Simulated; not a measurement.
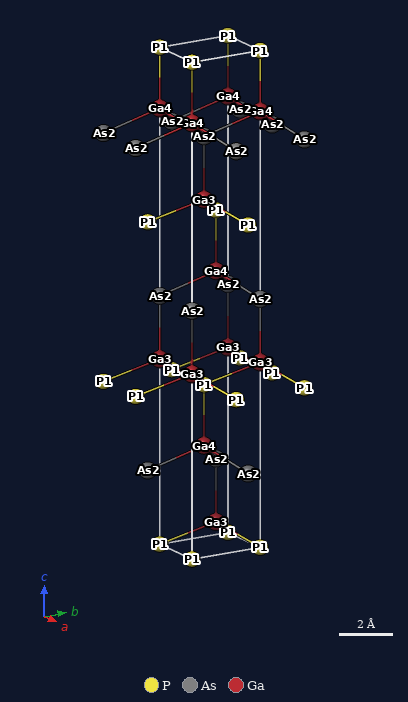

*The structure as given in the input (ball-and-stick view of the cell 3 times as large as that of the calculation, set on its symmetry axes, seen slightly off an axis; bonded neighbours outside the cell are drawn too; atoms are numbered from 1 in the order of the input). An atom can appear more than once, as a periodic image.*

Near neighbours in the periodic cell (some may lie outside the picture): P has 4 Ga at 2.36 to 2.39 Å; As has 4 Ga at 2.42 to 2.45 Å; Ga has 1 As at 2.45 Å and 3 P at 2.39 Å; Ga has 3 As at 2.42 Å and 1 P at 2.36 Å.

# Single-point calculation of Ga$_{2}$AsP

Ga$_{2}$AsP (4 atoms in the cell), set up with DFT, PBE, plane waves, PAW.

The structure was built on a prototype by a generator; it need not be a known phase. The geometry comes from this level: r2SCAN.

## The input
```yaml
crystal:
  lattice:
    - [1.9649260703, 1.1344505956, 6.4199613415]
    - [-1.9649260703, 1.1344505956, 6.4199613415]
    - [0.0, -2.2689011913, 6.4199613415]
  atoms:
    - { symbol: P, position: [-5.05146e-05, -5.05146e-05, -5.05146e-05] }
    - { symbol: As, position: [0.5001237222, 0.5001237222, 0.5001237222] }
    - { symbol: Ga, position: [0.6273892173, 0.6273892173, 0.6273892173] }
    - { symbol: Ga, position: [0.1225375751, 0.1225375751, 0.1225375751] }
kpoints:
  mp_grid: { grid: [6, 6, 6] }
hamiltonian:
  xc: pbe
scf:
  occupations: { method: fixed }
  n_extra_bands: 5
  max_iter: 57
output:
  forces: true
  stress: true
  eigenvalues: true
total_charge: -0.05
```

Run on 4 threads of Arm Neoverse N1, 112 GiB of memory available, shared host.

Launched with:
```bash
dft run input.yaml --threads 4 --pin off --max-ram 3686MiB --backend cpu --events-out ev --progress --plain --runs-dir out
```

## Output
```
Error: inconsistent input (total_charge, scf.occupations.method): -0.05 gives a fractional electron count (46.050) which fixed/explicit occupations and the σ = 0 step fill (a smearing width below the step floor) cannot realise — use a smearing method with a finite width, such as fermi_dirac, or give a charge that leaves a whole count
```

## Outcome

| quantity | value |
| --- | --- |
| outcome | refused by the program |
| space group (tolerance 0.01 Å) | R3m (160) |

Some settings of this run were drawn to be unusual or wrong. The program refused the input: “inconsistent input (total_charge, scf.occupations.method): -0.05 gives a fractional electron count (46.050) which fixed/explicit occupations and the σ = 0 step fill (a smearing width below the step floor) cannot realise — use a smearing method with a finite width, such as fermi_dirac, or give a charge that leaves a whole count”

Cost: the run behind this (4 atoms in its input) lasted 0.07 s of wall time on 4 threads of Arm Neoverse N1. The machine was shared, so the time is rough. The program was a development build.
